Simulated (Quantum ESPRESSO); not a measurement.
# 1T-BiTeBr, 2 layers, AA stacking: a series in the field along the normal, part 2 of 4

Wanted: a table for 1T-BiTeBr, 2 layers, AA stacking against the field along the normal, and what can be fitted to it.

Quantum ESPRESSO 7.5; plane-wave DFT, PBE, GBRV ultrasoft pseudopotentials.

So far. Step 2 (Relaxing cell and ions of the reference):  The last row is no step: it is a fresh SCF in the final cell with a new plane-wave basis, -0 meV from the row before.

**3. Self-consistent run, 0 V/Å**

The self-consistent run of this member.

Level of this step: plane-wave DFT, PBE, GBRV ultrasoft pseudopotentials (Quantum ESPRESSO 7.5).

File m0.scf.in:

```
&control
  prefix = 'm0.scf'
  outdir = './out'
  pseudo_dir = './pseudo'
  calculation = 'scf'
  tprnfor = .true.
  tefield = .true.
  dipfield = .true.
/
&system
  ibrav = 0
  nat = 6
  ntyp = 3
  ecutwfc = 40
  ecutrho = 200
  occupations = 'smearing'
  smearing = 'fd'
  degauss = 0.002
  edir = 3
  emaxpos = 0.97
  eopreg = 0.04
  eamp = 0.0
  nbnd = 34
/
&electrons
  conv_thr = 1e-09
  mixing_beta = 0.4
  electron_maxstep = 120
  mixing_mode = 'plain'
/
ATOMIC_SPECIES
  Br  79.9040  br_pbe_v1.4.uspp.F.UPF
  Bi  208.9804  bi_pbe_v1.uspp.F.UPF
  Te  127.6000  te_pbe_v1.uspp.F.UPF
CELL_PARAMETERS angstrom
  4.28002683500000 0.00000000000000 0.00000000000000
  -2.14001341800000 3.70661196800000 0.00000000000000
  0.00000000000000 0.00000000000000 26.42164620000000
ATOMIC_POSITIONS crystal
  Br  0.666666666700 0.333333333300 0.306042879300
  Bi  0.000000000000 0.000000000000 0.375668389800
  Te  0.333333333300 0.666666666700 0.442380237500
  Br  0.666666666700 0.333333333300 0.554405145800
  Bi  0.000000000000 0.000000000000 0.623941618000
  Te  0.333333333300 0.666666666700 0.690651803800
K_POINTS automatic
  6 6 1 0 0 0
```

Launch:

```sh
$ OMP_NUM_THREADS=1 mpirun -n 4 pw.x -nk 2 -in m0.scf.in > m0.scf.out
```

The program printed:

```text
[banner, memory and clock lines left out]
Program PWSCF v.7.5 starts
[citation notice left out]

[...]
bravais-lattice index     =            0
     lattice parameter (alat)  =       8.0881  a.u.
     unit-cell volume          =    2828.6557 (a.u.)^3
     number of atoms/cell      =            6
     number of atomic types    =            3
     number of electrons       =        56.00
     number of Kohn-Sham states=           34
     kinetic-energy cutoff     =      40.0000  Ry
     charge density cutoff     =     200.0000  Ry
     scf convergence threshold =      1.0E-09
     mixing beta               =       0.4000
     number of iterations used =            8  plain     mixing
     Exchange-correlation= SLA  PW   PBE  PBE
                           (   1   4   3   4   0   0   0)

[...]
PseudoPot. # 1 for Br read from file:
     ./pseudo/br_pbe_v1.4.uspp.F.UPF
     Pseudo is Ultrasoft + core correction, Zval =  7.0
     Generated by new atomic code, or converted to UPF format
     Using radial grid of  879 points,  6 beta functions with:
                l(1) =   0
                l(2) =   0
                l(3) =   1
                l(4) =   1
                l(5) =   2
                l(6) =   2
     Q(r) pseudized with  8 coefficients,  rinner =    1.100   1.100   1.100
                                                       1.100   1.100

     PseudoPot. # 2 for Bi read from file:
     ./pseudo/bi_pbe_v1.uspp.F.UPF
     Pseudo is Ultrasoft + core correction, Zval = 15.0
     Generated by new atomic code, or converted to UPF format
     Using radial grid of  899 points,  6 beta functions with:
                l(1) =   0
                l(2) =   0
                l(3) =   1
                l(4) =   1
                l(5) =   2
                l(6) =   2
     Q(r) pseudized with  6 coefficients,  rinner =    1.000   1.000   1.000
                                                       1.000   1.000

     PseudoPot. # 3 for Te read from file:
     ./pseudo/te_pbe_v1.uspp.F.UPF
     Pseudo is Ultrasoft + core correction, Zval =  6.0
     Generated by new atomic code, or converted to UPF format
     Using radial grid of  891 points,  5 beta functions with:
                l(1) =   0
                l(2) =   0
                l(3) =   1
                l(4) =   1
                l(5) =   2
     Q(r) pseudized with  6 coefficients,  rinner =    1.800   1.800   1.800
                                                       1.800   1.800

     atomic species   valence    mass     pseudopotential
     Br                7.00    79.90400     Br( 1.00)
     Bi               15.00   208.98040     Bi( 1.00)
     Te                6.00   127.60000     Te( 1.00)

     No symmetry found

[...]
number of k points=    20  Fermi-Dirac smearing, width (Ry)=  0.0020
[...]
Dense  grid:   135165 G-vectors     FFT dimensions: (  40,  40, 225)

     Smooth grid:    96645 G-vectors     FFT dimensions: (  36,  36, 216)

     Check: negative core charge=   -0.000003

     Initial potential from superposition of free atoms

     starting charge      53.9994, renormalised to      56.0000

     negative rho (up, down):  9.288E-02 0.000E+00

     Adding external electric field

     Computed dipole along edir(3) :
        Dipole                0.3225 Ry au,          0.8197 Debye
        Dipole field          0.0014 Ry au,

        Potential amp.       -0.1373 Ry
        Total length         47.9325 bohr

     Starting wfcs are   34 randomized atomic wfcs

     per-process dynamical memory:    89.0 Mb

     Self-consistent Calculation

     iteration #  1     ecut=    40.00 Ry     beta= 0.40
     Davidson diagonalization with overlap
     ethr =  1.00E-02,  avg # of iterations =  2.1

     negative rho (up, down):  8.798E-02 0.000E+00

     Adding external electric field

     Computed dipole along edir(3) :
        Dipole               -0.9625 Ry au,         -2.4464 Debye
        Dipole field         -0.0043 Ry au,

        Potential amp.        0.4099 Ry
        Total length         47.9325 bohr

     total energy              =    -517.25102624 Ry
     estimated scf accuracy    <       0.74689953 Ry

     iteration #  2     ecut=    40.00 Ry     beta= 0.40
[...]
negative rho (up, down):  8.829E-02 0.000E+00

[...]
Dipole                0.7820 Ry au,          1.9876 Debye
[...]
total energy              =    -516.69322136 Ry
     estimated scf accuracy    <       8.87707674 Ry

     iteration #  3     ecut=    40.00 Ry     beta= 0.40
[...]
negative rho (up, down):  8.913E-02 0.000E+00

[...]
Dipole                0.1948 Ry au,          0.4951 Debye
[...]
total energy              =    -516.93577833 Ry
     estimated scf accuracy    <      11.52252062 Ry

     iteration #  4     ecut=    40.00 Ry     beta= 0.40
[...]
negative rho (up, down):  8.903E-02 0.000E+00

[...]
Dipole                0.0628 Ry au,          0.1597 Debye
[...]
total energy              =    -517.44008299 Ry
     estimated scf accuracy    <       0.10170637 Ry

     iteration #  5     ecut=    40.00 Ry     beta= 0.40
[...]
negative rho (up, down):  8.909E-02 0.000E+00

[...]
Dipole                0.0544 Ry au,          0.1382 Debye
[...]
total energy              =    -517.44555328 Ry
     estimated scf accuracy    <       0.11623961 Ry

     iteration #  6     ecut=    40.00 Ry     beta= 0.40
[...]
negative rho (up, down):  8.926E-02 0.000E+00

[...]
Dipole                0.1056 Ry au,          0.2685 Debye
[...]
total energy              =    -517.45487349 Ry
     estimated scf accuracy    <       0.03146221 Ry

[...]
iteration # 16     ecut=    40.00 Ry     beta= 0.40
[...]
negative rho (up, down):  8.958E-02 0.000E+00

[...]
Dipole                0.2570 Ry au,          0.6533 Debye
[...]
total energy              =    -517.45273833 Ry
     estimated scf accuracy    <       0.00000040 Ry

     iteration # 17     ecut=    40.00 Ry     beta= 0.40
[...]
negative rho (up, down):  8.958E-02 0.000E+00

[...]
Dipole                0.2572 Ry au,          0.6537 Debye
[...]
total energy              =    -517.45273837 Ry
     estimated scf accuracy    <       0.00000004 Ry

     iteration # 18     ecut=    40.00 Ry     beta= 0.40
[...]
negative rho (up, down):  8.958E-02 0.000E+00

[...]
Dipole                0.2572 Ry au,          0.6537 Debye
[...]
total energy              =    -517.45273838 Ry
     estimated scf accuracy    <          2.9E-09 Ry

     iteration # 19     ecut=    40.00 Ry     beta= 0.40
[...]
negative rho (up, down):  8.958E-02 0.000E+00

[...]
Dipole                0.2570 Ry au,          0.6533 Debye
[...]
End of self-consistent calculation

          k = 0.0000 0.0000 0.0000 ( 12107 PWs)   bands (ev):

   -23.2759 -23.2759 -23.2659 -23.2597 -23.2597 -22.5451 -22.5451 -22.5385
   -22.5311 -22.5311 -15.1123 -14.2722 -12.5756 -11.8442  -8.9158  -8.1905
    -2.8975  -2.5149  -2.5149  -1.8642  -1.6731  -1.6731  -1.3857  -1.1190
    -1.1190  -0.4024  -0.4024  -0.3582   0.8574   1.5625   1.6988   1.6988
     2.4421   2.4421

          k = 0.0000 0.1925 0.0000 ( 12038 PWs)   bands (ev):

   -23.2777 -23.2713 -23.2635 -23.2624 -23.2601 -22.5470 -22.5406 -22.5358
   -22.5338 -22.5315 -15.0217 -14.1802 -12.3896 -11.6617  -9.0829  -8.3661
    -3.4238  -2.9070  -2.7546  -2.5250  -2.1237  -1.9866  -1.9242  -1.3315
    -1.1658  -0.9187  -0.5896  -0.2117   1.3103   2.0656   2.0673   2.2101
     2.8125   2.9640

[...]
the Fermi energy is     0.3449 ev

!    total energy              =    -517.45273838 Ry
     estimated scf accuracy    <          9.7E-10 Ry
     smearing contrib. (-TS)   =      -0.00000000 Ry
     internal energy E=F+TS    =    -517.45273838 Ry

     The total energy is F=E-TS. E is the sum of the following terms:
     one-electron contribution =   -1827.05119384 Ry
     hartree contribution      =     928.69834542 Ry
     xc contribution           =    -210.31542462 Ry
     ewald contribution        =     591.21524121 Ry
     electric field correction =       0.00029346 Ry

     convergence has been achieved in  19 iterations

     negative rho (up, down):  8.958E-02 0.000E+00

     Forces acting on atoms (cartesian axes, Ry/au):

     atom    1 type  1   force =     0.00000007    0.00000001   -0.00250466
     atom    2 type  2   force =     0.00000003   -0.00000014   -0.00317214
     atom    3 type  3   force =    -0.00000001    0.00000003   -0.00032077
     atom    4 type  1   force =    -0.00000002    0.00000001    0.00103414
     atom    5 type  2   force =    -0.00000009    0.00000008    0.00113799
     atom    6 type  3   force =     0.00000003    0.00000001    0.00382544

     Total force =     0.005782     Total SCF correction =     0.000099

[...]
```

The job ended after 96 s (4 MPI ranks of Arm Neoverse V1, shared host; peak memory 0.89 GiB).

Numbers from this step:

```
free energy                          : -7040.3032 eV
Fermi energy                         : 0.3449 eV
dipole along the normal              : 0.1360 e·Å
valence top, on the run's zero       : -0.2117 eV
conduction bottom, on the run's zero : 0.8574 eV
gap by band count                    : 1.069 eV
```

**4. Electrostatic potential, 0 V/Å**

plot_num = 11 writes the bare and Hartree potential, from which vacuum levels or, in a crystal, the mean potential are read.

File m0.pot.in:

```
&inputpp
  prefix = 'm0.scf'
  outdir = './out'
  filplot = 'm0.pot.dat'
  plot_num = 11
/
```

Launch:

```sh
$ OMP_NUM_THREADS=1 mpirun -n 4 pp.x -in m0.pot.in > m0.pot.out
```

The program printed:

```text
[banner, memory and clock lines left out]
Program POST-PROC v.7.5 starts

          URL

     ./out/m0.scf.save/

     IMPORTANT: XC functional enforced from input :
     Exchange-correlation= PBE
                           (   1   4   3   4   0   0   0)
     Any further DFT definition will be discarded
     Please, verify this is what you really want

     Check: negative core charge=   -0.000003

     negative rho (up, down):  8.958E-02 0.000E+00

     Adding external electric field

     Computed dipole along edir(3) :
        Dipole                0.2570 Ry au,          0.6533 Debye
        Dipole field          0.0011 Ry au,

        Potential amp.       -0.1095 Ry
        Total length         47.9325 bohr

     Calling punch_plot, plot_num =  11

     Adding external electric field

     Computed dipole along edir(3) :
        Dipole                0.2570 Ry au,          0.6533 Debye
        Dipole field          0.0011 Ry au,

        Potential amp.       -0.1095 Ry
        Total length         47.9325 bohr

     Writing data to file  m0.pot.dat
     Message from routine chdens:
     namelist plot not found or invalid, exiting
```

The job ended after 1.4 s (4 MPI ranks; peak memory 0.14 GiB; 5.2 s of CPU time).

Read from the output:

| Quantity | Value |
| --- | --- |
| slope of the potential above | 1.29e-4 eV/Å |
| upper vacuum line continued to the top atoms, over the valence top | 4.999 eV |
| slope of the potential below | 1.71e-5 eV/Å |
| lower vacuum line continued to the bottom atoms, over the valence top | 6.551 eV |
| vacuum level at the upper face over the valence top of the mesh | 4.999 eV |
| vacuum level at the lower face over the valence top of the mesh | 6.551 eV |

The potential energy, planar mean oscillates, so the rows of the table below give means over windows of 3.64 Å about each position, cut where the curve ends. Its maxima inside the range that stand out by 2 % of the span (Å: eV): 8.1: 8.09, 11.7: 16.8, 13.3: 4.75, 14.7: 7.22, 18.3: 16.1. Its minima: 7.5: 1.85, 10.0: -11.5, 12.6: 3.03, 14.1: 0.976, 16.4: -12.2, 19.1: 2.30.

Electrostatic potential energy of an electron, with the sawtooth; zero at the highest filled level of the SCF mesh. Potential energy, planar mean against z; means over each step:

```
z (Å)  potential energy, planar mean (eV)
 1.82                                6.54
 5.46                                6.31
 9.10                               -1.83
12.74                                6.70
16.38                               -1.44
20.02                                5.95
23.66                                5.00
```

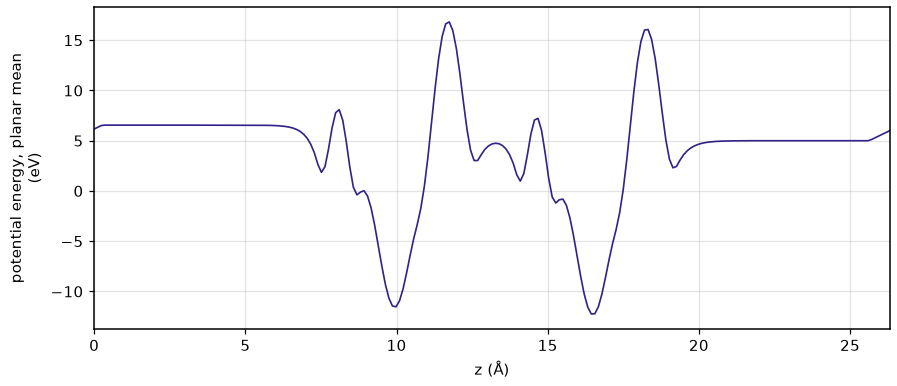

Potential energy, planar mean, plotted against z.

(Continued in part 3 of 4.)

[Logs are printed without paths, hosts, clocks, repeated set-up lines and the standing remarks that a program may print on its own settings, such as how far it seeks lower states.]

[Hosts, paths, dates, database ids (printed as entryN), source tags and the programs' standing remarks are cut or masked in the printed files.]

[Maps of the electrostatic potential energy from the unnamed code leave out the sawtooth potential of an applied field or a dipole correction, so their vacuum need not be flat; planar profiles and work functions include it.]
